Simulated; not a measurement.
**CH4AlCl: molecular dynamics**

Aim: follow the molecule's vibrations and see whether its bonds hold. The start is relaxed first. Runs: 150 steps of 0.5 fs under a Langevin thermostat at 3000 K; 40 steps of 2.5 fs under a Langevin thermostat at 1000 K.

Method: RKS r2SCAN/6-31G*.

**1. The starting structure**

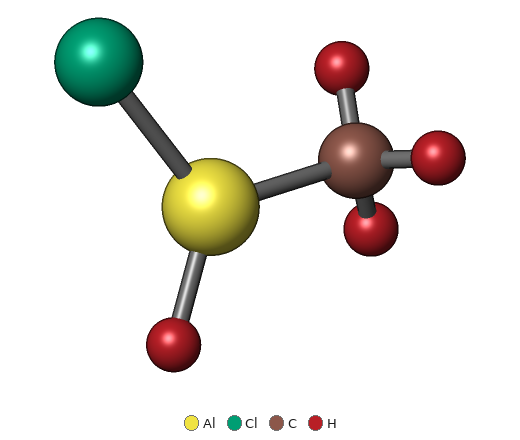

Start, viewed from a chosen angle; aluminium yellow, chlorine teal, carbon brown, hydrogen red.

As a file:

```xyz
7

Al    0.0000    0.0000    0.0000
Cl    0.0000    0.0000    2.2300
C     1.7060    0.0000   -0.9850
H     2.0356   -1.0462   -1.1552
H     1.5695    0.5080   -1.9624
H     2.4756    0.5381   -0.3932
H    -1.3510    0.0000   -0.7800
```

**2. Preparing the start**

Contents of input.yaml:

```yaml
crystal:
  periodic: [false, false, false]
  atoms:
    - { symbol: Al, position_ang: [0.0, 0.0, 0.0] }
    - { symbol: Cl, position_ang: [0.0, 0.0, 2.23] }
    - { symbol: C, position_ang: [1.706, 0.0, -0.985] }
    - { symbol: H, position_ang: [2.0356, -1.0462, -1.1552] }
    - { symbol: H, position_ang: [1.5695, 0.508, -1.9624] }
    - { symbol: H, position_ang: [2.4756, 0.5381, -0.3932] }
    - { symbol: H, position_ang: [-1.351, 0.0, -0.78] }
basis:
  gaussian: { orbitals: "6-31G*" }
hamiltonian:
  xc: r2scan
relax:
  f_tol: 0.02
  max_steps: 40
output:
  orbitals: {}
```

Command:

```
$ dft run input.yaml --threads 1 --pin off --max-ram 2048MiB --backend cpu --events-out ev --progress --plain --runs-dir out
```

The log of the run, shortened:

```text
Warning: RAYON_NUM_THREADS=1 ignored (pool sized by the plan → 1); use --threads N
[...]
Functional definition: r2SCAN
[...]
778 factors; their error is unknown
[...]
mean field -20220.37220587 eV, -743.0849727053 hartree, gradient 2.3e-5 eV, S^2 0.000000; 0 other end points of the search recorded, 0 dependent functions left out
[...]
reference -20220.37221721 eV, -743.0849731219 hartree; 20, 20 occupied and 41, 41 virtual orbitals, 778 factors
relax step   1: F+E_penalty+E_count = -20220.37220587 eV  Δ(F+E_penalty+E_count) = +0.000e0 eV  max|allowed force component| = 1.429e0 eV/Å  Δτ_max = 0.0000 Å  (26 SCF iters, accepted)
[...]
relax step   3: F+E_penalty+E_count = -20220.50888068 eV  Δ(F+E_penalty+E_count) = -1.180e-2 eV  max|allowed force component| = 6.256e-2 eV/Å  Δτ_max = 0.0283 Å  (28 SCF iters, accepted)
[...]
relax step   4: F+E_penalty+E_count = -20220.50921293 eV  Δ(F+E_penalty+E_count) = -3.322e-4 eV  max|allowed force component| = 1.915e-2 eV/Å  Δτ_max = 0.0082 Å  (29 SCF iters, accepted)
778 factors; their error is unknown
mean field -20220.50921293 eV, -743.0900076217 hartree, gradient 1.7e-5 eV, S^2 0.000000; 1 other end points of the search recorded, 0 dependent functions left out
[...]
reference -20220.50922419 eV, -743.0900080357 hartree; 20, 20 occupied and 41, 41 virtual orbitals, 778 factors
Total energy: -20220.50922419 eV, -743.0900080357 hartree
Atom 0 at    -0.000024     0.005510    -0.015007 Å, force     0.004115     0.000302    -0.013900 eV/Å
Atom 1 at     0.010234    -0.000420     2.101713 Å, force     0.002018    -0.000820     0.004021 eV/Å
Atom 2 at     1.701553     0.010713    -0.960636 Å, force    -0.019146     0.017927    -0.005222 eV/Å
Atom 3 at     2.048463    -1.016571    -1.142922 Å, force     0.002563    -0.007895     0.001970 eV/Å
Atom 4 at     1.616864     0.494518    -1.942614 Å, force     0.006203    -0.005088     0.005976 eV/Å
Atom 5 at     2.492436     0.516625    -0.394040 Å, force     0.002956    -0.002712     0.002786 eV/Å
Atom 6 at    -1.433827    -0.010475    -0.692294 Å, force     0.001291    -0.001713     0.004369 eV/Å
Dipole moment:     0.169460    -0.001078    -0.432533 e Å
```

Run time: 17 s. Hardware: 1 thread of Arm Neoverse V1, shared host; peak memory 0.14 GiB.

Relaxation path:

```
step  energy from step 1 (eV)  largest force component (eV/Å)
   1                   0.0000                          1.4291
   2                  -0.1249                          0.4217
   3                  -0.1367                          0.0626
   4                  -0.1370                          0.0191
```

Step 1 is the start.

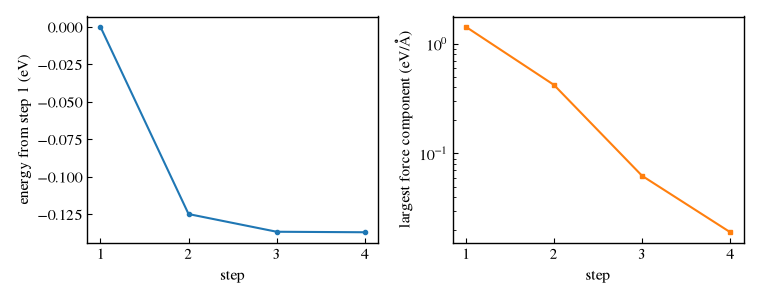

How energy and force went from step to step.

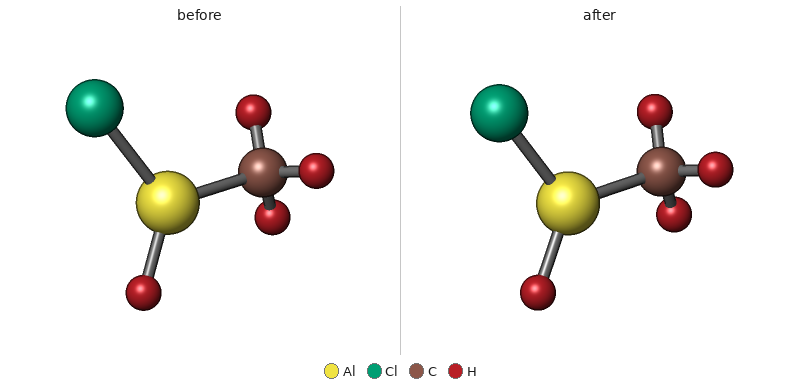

Before and after, at one scale.

After: Bond lengths: Al1–Cl2 2.117 Å, Al1–C3 1.947 Å, C3–H4 1.099 Å, C3–H5 1.098 Å, C3–H6 1.097 Å, Al1–H7 1.586 Å. Angles: Cl2–Al1–C3 118.8°, Cl2–Al1–H7 115.6°, C3–Al1–H7 125.7°, Al1–C3–H4 110.7°, Al1–C3–H5 111.6°, Al1–C3–H6 112.4°, H4–C3–H5 106.7°, H4–C3–H6 106.8°, H5–C3–H6 108.3°.

**3. Run 1**

150 steps of 0.5 fs under a Langevin thermostat at 3000 K, from the relaxed start.

Contents of input.yaml:

```yaml
crystal:
  periodic: [false, false, false]
  atoms:
    - { symbol: Al, position_ang: [-2.4e-05, 0.00551, -0.015007] }
    - { symbol: Cl, position_ang: [0.010234, -0.00042, 2.101713] }
    - { symbol: C, position_ang: [1.701553, 0.010713, -0.960636] }
    - { symbol: H, position_ang: [2.048463, -1.016571, -1.142922] }
    - { symbol: H, position_ang: [1.616864, 0.494518, -1.942614] }
    - { symbol: H, position_ang: [2.492436, 0.516625, -0.39404] }
    - { symbol: H, position_ang: [-1.433827, -0.010475, -0.692294] }
basis:
  gaussian: { orbitals: "6-31G*" }
hamiltonian:
  xc: r2scan
md:
  timestep: 0.5
  n_steps: 150
  ensemble: nvt_langevin
  temperature: 3000.0
  initial_velocities: maxwell_boltzmann
  seed: 398554
  friction: 0.05
```

Command:

```
$ dft run input.yaml --threads 1 --pin off --max-ram 2048MiB --backend cpu --events-out ev --progress --plain --runs-dir out
```

The log of the run, shortened:

```text
Warning: RAYON_NUM_THREADS=1 ignored (pool sized by the plan → 1); use --threads N
[...]
Functional definition: r2SCAN
[...]
778 factors; their error is unknown
[...]
mean field -20220.50921965 eV, -743.0900078687 hartree, gradient 1.8e-5 eV, S^2 0.000000; 0 other end points of the search recorded, 0 dependent functions left out
[...]
reference -20220.50923092 eV, -743.0900082828 hartree; 20, 20 occupied and 41, 41 virtual orbitals, 778 factors
md step     0: t =     0.00 fs  T =  2571.4 K  F+E_penalty+E_count = -20220.50921965 eV  E_kin = 2.326680 eV  (26 SCF iters)
[...]
md step    19: t =     9.50 fs  T =  3287.1 K  F+E_penalty+E_count = -20219.00299125 eV  E_kin = 2.974221 eV  (28 SCF iters)
[...]
md step    38: t =    19.00 fs  T =  3196.3 K  F+E_penalty+E_count = -20217.86099895 eV  E_kin = 2.892116 eV  (31 SCF iters)
[...]
md step    57: t =    28.50 fs  T =  2838.4 K  F+E_penalty+E_count = -20217.11537878 eV  E_kin = 2.568227 eV  (31 SCF iters)
[...]
md step    74: t =    37.00 fs  T =  3137.9 K  F+E_penalty+E_count = -20219.05824710 eV  E_kin = 2.839254 eV  (28 SCF iters)
md step    75: t =    37.50 fs  T =  3184.9 K  F+E_penalty+E_count = -20219.10815323 eV  E_kin = 2.881748 eV  (28 SCF iters)
```

**4. The output, continued: dynamics from the start**

The log, continued, shortened:

```text
md step    76: t =    38.00 fs  T =  2541.8 K  F+E_penalty+E_count = -20219.08144451 eV  E_kin = 2.299853 eV  (27 SCF iters)
[...]
md step    94: t =    47.00 fs  T =  2523.7 K  F+E_penalty+E_count = -20218.75585827 eV  E_kin = 2.283449 eV  (28 SCF iters)
[...]
md step   112: t =    56.00 fs  T =  1420.9 K  F+E_penalty+E_count = -20218.62707505 eV  E_kin = 1.285631 eV  (29 SCF iters)
[...]
md step   130: t =    65.00 fs  T =  1712.7 K  F+E_penalty+E_count = -20219.08220504 eV  E_kin = 1.549666 eV  (28 SCF iters)
[...]
md step   148: t =    74.00 fs  T =  3259.9 K  F+E_penalty+E_count = -20219.66873745 eV  E_kin = 2.949650 eV  (27 SCF iters)
[...]
md step   149: t =    74.50 fs  T =  3256.1 K  F+E_penalty+E_count = -20219.42533608 eV  E_kin = 2.946208 eV  (28 SCF iters)
[...]
md step   150: t =    75.00 fs  T =  3390.8 K  F+E_penalty+E_count = -20219.16539401 eV  E_kin = 3.068029 eV  (27 SCF iters)
Total energy: -20219.16540550 eV, -743.0406236094 hartree
Atom 0 at    -0.171058     0.055694    -0.408618 Å, force     1.893444     1.373622     1.611203 eV/Å
Atom 1 at    -0.337213     0.250824     1.797389 Å, force    -0.019742    -0.124292    -1.259945 eV/Å
Atom 2 at     1.600608     0.735588    -0.934007 Å, force    -2.640011     2.409838    -1.388997 eV/Å
Atom 3 at     2.189459     0.150448    -0.410215 Å, force     3.115448    -4.671107     2.513807 eV/Å
Atom 4 at     2.235722     1.032667    -1.728363 Å, force    -0.264469    -0.520153    -2.339826 eV/Å
Atom 5 at     1.987975     1.522516    -0.350596 Å, force    -0.928830     2.315744     1.644836 eV/Å
Atom 6 at    -1.208087    -0.765165    -1.082198 Å, force    -1.155839    -0.783652    -0.781077 eV/Å
Dipole moment:     0.168489     0.031535    -0.482894 e Å
```

Wall time 8.2 min (1 thread of Arm Neoverse V1, shared host); peak memory 0.12 GiB.

**5. What the atoms did**

The trajectory, every 11 steps (energies from step 0):

```
time (fs)  T (K)  potential energy change (meV/atom)
      0.0   2571                                 0.0
      5.5   1816                               187.0
     11.0   3965                               200.3
     16.5   1638                               409.9
     22.0   3139                               501.8
     27.5   2985                               488.7
     33.0   2549                               346.7
     38.5   1993                               216.0
     44.0   1446                               298.7
     49.5   1695                               170.7
     55.0   2209                               229.0
     60.5   2155                               181.7
     66.0   2555                               170.5
     71.5   2589                               147.6
     75.0   3391                               192.0
```

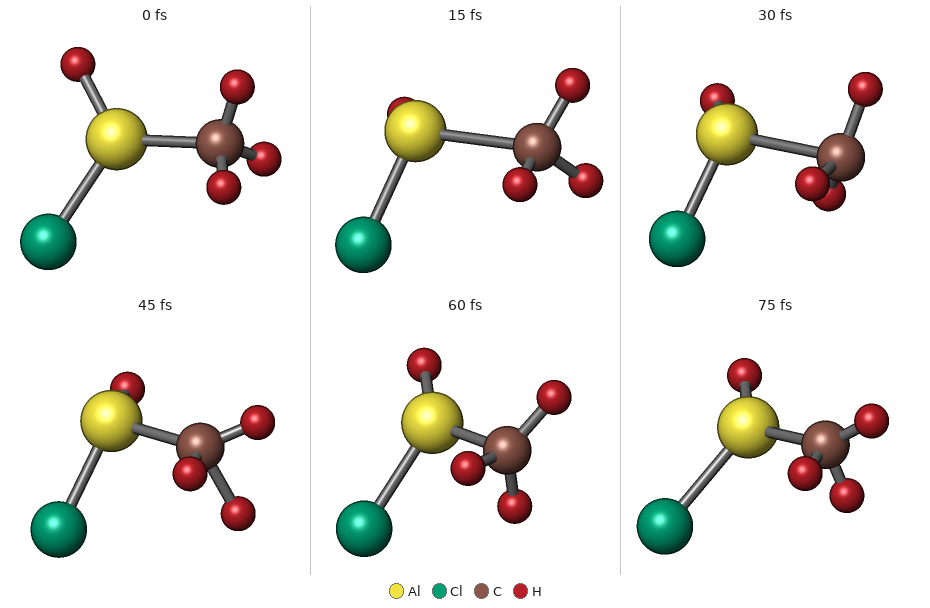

Six frames of the run, seen from a chosen angle. Sticks join atoms within a bonding distance in each frame.

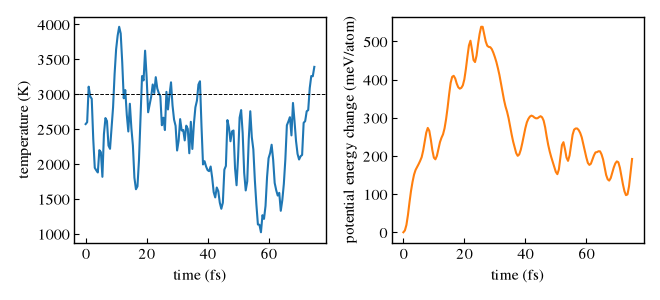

Time series of the run, each on its own scale. The dashed line is the set temperature.

(Part 1 of 2 ends here.)
